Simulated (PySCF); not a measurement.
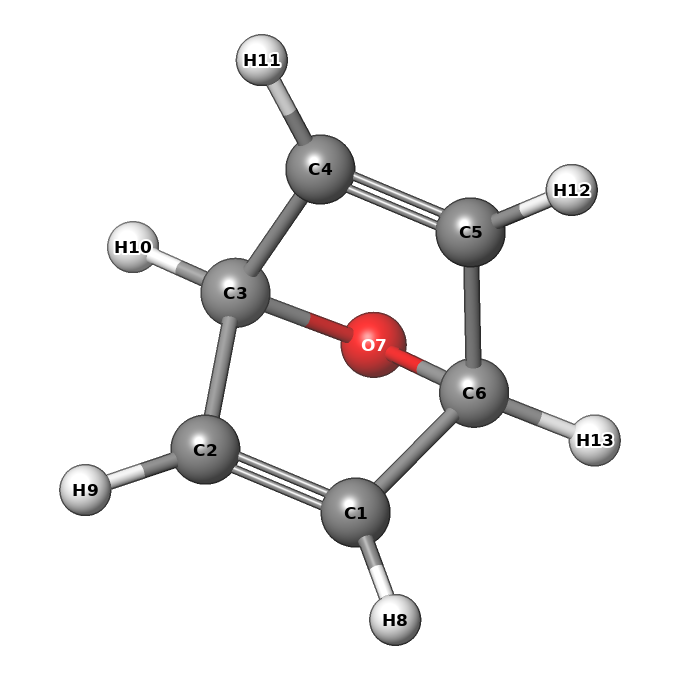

Computed geometry: GFN2-xTB optimisation. No frequency run is at hand to confirm it as a minimum. Properties computed with delta-SCF UKS SCAN, pcX-2 on the ionised atom, pcseg-1 elsewhere, spin-free X2C (PySCF 2.14.0).

Give the core-electron binding energies (to vacuum) of C1 1s, C3 1s, O7 1s.

| atom | level | binding energy (eV) |
| --- | --- | --- |
| C1 | 1s | 290.2 |
| C3 | 1s | 292.2 |
| O7 | 1s | 538.1 |

Timing: the PySCF run behind this (13 atoms in its input) took 38 s of wall time on one thread (processor not recorded).
